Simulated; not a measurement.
# Cu_C in C: formation energy and charge states

Cu on a C site (Cu_C) in C (Fd3̄m), in a supercell of 128 atoms. The total energies were computed with PBEsol. Formation energies are given with chemical potentials of the pure elements. The solid line is the lowest formation energy, dotted lines continue each charge state, and the slope is the charge.

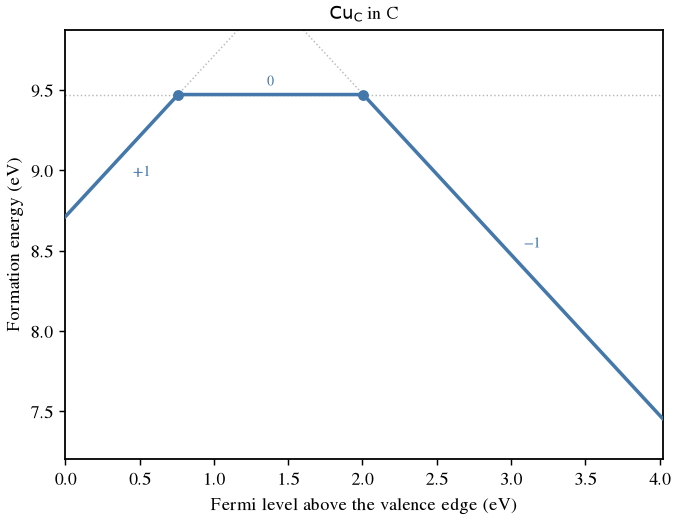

As the Fermi level rises through the gap, the lowest state goes +1 → 0 → −1. The transition levels are ε(+1/0) = 0.76 eV and ε(0/−1) = 2.01 eV above the valence edge.

Charge states from +1 to −1 were run. Charged states carry corrections for the periodic images and the potential's zero, of up to 0.50 eV. The gap of 4.02 eV is that of PBEsol, which is as a rule too small; with a hybrid functional levels can move by an eV or more too. Cu is taken from the pure element. If one of its compounds is more stable under these conditions, the defect costs more, by the same amount in every charge state.

Wall times in the study that this comes from, which may hold more runs than are used here, all on 4 threads of Arm Neoverse V1, shared host:

| run | level | formula | atoms | charge | k-mesh | cutoff | runs | wall time |
| --- | --- | --- | --- | --- | --- | --- | --- | --- |
| relaxation of atoms | PBEsol | CuC127 | 128 | -1 | 1×1×1 | 420 eV | 1 | 2.9 min |
| relaxation of atoms | PBEsol, spin-polarised | CuC127 | 128 | -1 | 1×1×1 | 420 eV | 1 | 7.2 min |
| relaxation of atoms | PBEsol, spin-polarised | CuC127 | 128 | 0 | 1×1×1 | 420 eV | 1 | 8.7 min |
| relaxation of atoms | PBEsol | CuC127 | 128 | +1 | 1×1×1 | 420 eV | 1 | 3.6 min |
| relaxation of atoms | PBEsol, spin-polarised | CuC127 | 128 | +1 | 1×1×1 | 420 eV | 1 | 6.2 min |
| relaxation of atoms and bands | PBEsol | C | 2 | 0 | 4×4×4 | 420 eV | 1 | 0.66 s |
| SCF, from a saved state | PBEsol | CuC127 | 128 | -1 | 2×2×2 | 420 eV | 1 | 2.6 min |
| SCF, from a saved state | PBEsol, spin-polarised | CuC127 | 128 | 0 | 2×2×2 | 420 eV | 4 | 5.1 to 5.8 min each |
| SCF and fields at the nuclei, from a saved state | PBEsol, spin-polarised | CuC127 | 128 | -1 | 2×2×2 | 420 eV | 1 | 5.2 min |
| SCF and fields at the nuclei, from a saved state | PBEsol, spin-polarised | CuC127 | 128 | 0 | 2×2×2 | 420 eV | 1 | 5.4 min |
| SCF, from a saved state | PBEsol | CuC127 | 128 | +1 | 2×2×2 | 420 eV | 1 | 2.2 min |
| SCF and fields at the nuclei, from a saved state | PBEsol, spin-polarised | CuC127 | 128 | +1 | 2×2×2 | 420 eV | 1 | 5.1 min |
| SCF and bands | PBEsol | C | 2 | 0 | 8×8×8 | 420 eV | 1 | 0.68 s |
| place-levels (post-processing) | PBEsol | CuC127 | 128 | 0 | – | – | 1 | 1 s |

Each time is that of one step. Some steps read the files of earlier runs, which need not all be listed here.
